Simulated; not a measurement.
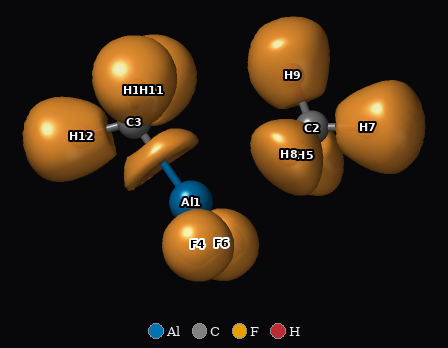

Figure 1: CH3AlF2···CH4. Isosurface of the ELF at 0.8 (orange), seen at a tilt. Only the valence region is drawn (cores and ρ < 0.01 e/Å³ removed).

The product side of a reaction path; geometry: PBE0-D4/def2-TZVP.

All numbers below come from RKS PBE0-D4/def2-TZVPP.

```xyz
12

Al   -1.1242    0.3078    0.4384
C     1.6021   -0.1887    0.7892
C    -1.0837   -0.0355   -1.4586
F    -1.0239    1.8409    1.0409
H     0.8731   -0.9159    1.1627
F    -1.5774   -0.8565    1.5166
H     2.4694   -0.2467    1.4462
H     1.2368    0.8427    0.8376
H     1.8883   -0.4367   -0.2310
H    -0.4178    0.6575   -1.9778
H    -0.7610   -1.0565   -1.6745
H    -2.0817    0.0878   -1.8899
```

Question: Where are the electrons localised?

Answer: At this value the surface marks out one region between bonded Al–C atoms (shared pairs), seven regions around hydrogen nuclei and two regions wrapped around F (the valence shell of each).

Values along some short contacts:
C2···Al1 (2.79 Å): the ELF is about 0.20 at the midpoint. Al–F (1.65 Å): the ELF peaks at about 0.85 in the valence shell of F, 0.6 Å from its nucleus, and is about 0.40 at the midpoint.

Timing: the PBE0-D4/def2-TZVPP run behind this (12 atoms in its input) took 1.7 s of wall time on 8 threads of Arm Neoverse V1. The command was `dft run in.yaml --threads 8 --pin off --events-out ev --progress --plain --max-ram 19148MiB`. The host was shared with other jobs. The program was a development build.
